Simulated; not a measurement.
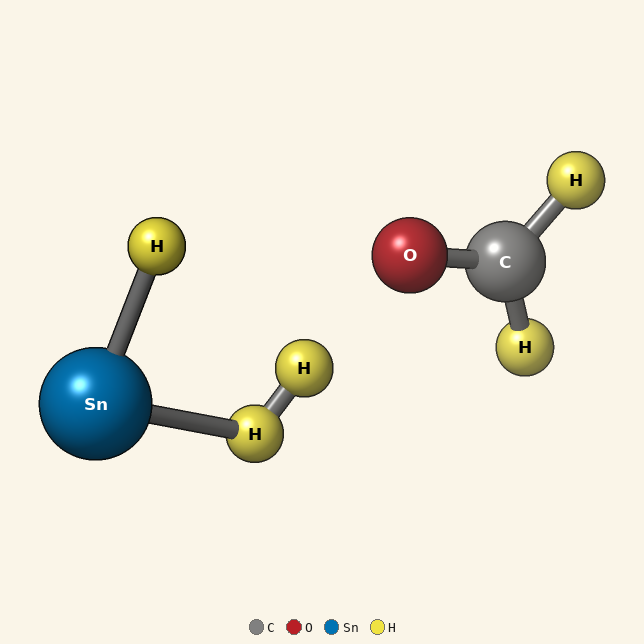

The species has charge +1 and is a spin singlet. The computed structure is the end point of a PBE0-D4/def2-TZVP optimisation. No frequency run is at hand to confirm it as a minimum. Level of theory: RKS PBE0-D4/def2-TZVPP, core potentials on Sn.

Q: What is the HOMO energy (Kohn–Sham orbital)?

A: −12.35 eV.

Q: What is the dispersion correction?

A: −7.8 kJ/mol.

Q: What is the HOMO–LUMO gap?

A: 4.17 eV.

Cost: the PBE0-D4/def2-TZVPP run behind this (8 atoms in its input) took 2.9 s (wall time) on 2 threads of Arm Neoverse V1. The host was shared, so the time is rough. The program was a development build.
